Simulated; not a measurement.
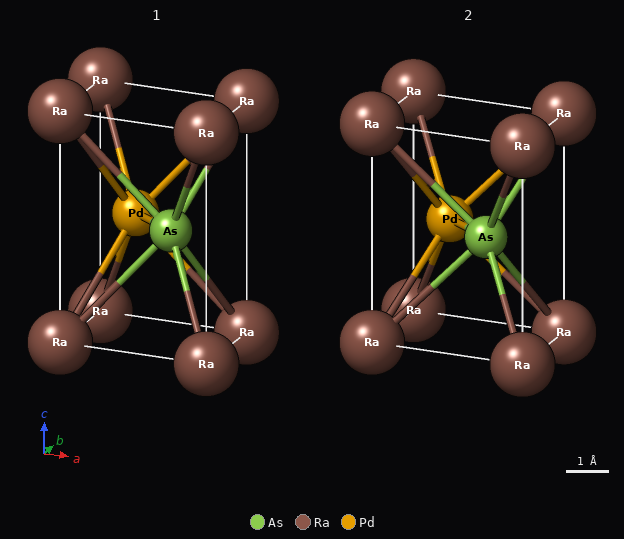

Two geometries of crystalline RaAsPd (built on the BaAsPd-type type) (coarse preliminary run), drawn at one scale. One is the start of a relaxation, the other its converged end. Style: ball-and-stick. Shown: the cell of the calculation, slightly off an axis.

The calculation used DFT PBEsol, scalar-relativistic, plane waves, PAW. Set-up: plane-wave cutoff 600 eV; k-point mesh 4 × 4 × 4; occupations gaussian; smearing width 0.05 eV; no spin polarisation; cell relaxed at fixed volume; force threshold 0.04 eV/Å; at most 40 steps.

Which geometry has the lower energy?

Structure 1 is the relaxed one. Over 2 accepted moves (3 points after the start) the energy falls by 77.5 meV per cell of the calculation. All forces vanish by symmetry, so only the cell relaxes. Pressure: −9.65 GPa at the start and −9.47 GPa at the end. The SCF was repeated once at an unchanged geometry on a basis and grid sized afresh for the cell, which shifted the energy by less than 0.05 meV per cell of the calculation at most. No atom moves by more than 0.005 Å relative to the cell. The drawn cell changes at constant volume: a = b 4.838 → 4.703 Å (−2.8 %), c 5.308 → 5.616 Å (+5.8 %). Among the contacts that change: As–Pd 2.793 → 2.715 Å, Pd–Ra 3.853 → 3.906 Å, As–Ra 3.853 → 3.906 Å. The space group stays P-6m2 (No. 187).

Timing: a run of the PBEsol fixed-volume relaxation behind this (3 atoms in its input) took 16 s on 4 threads (processor not recorded). The program was a development build.
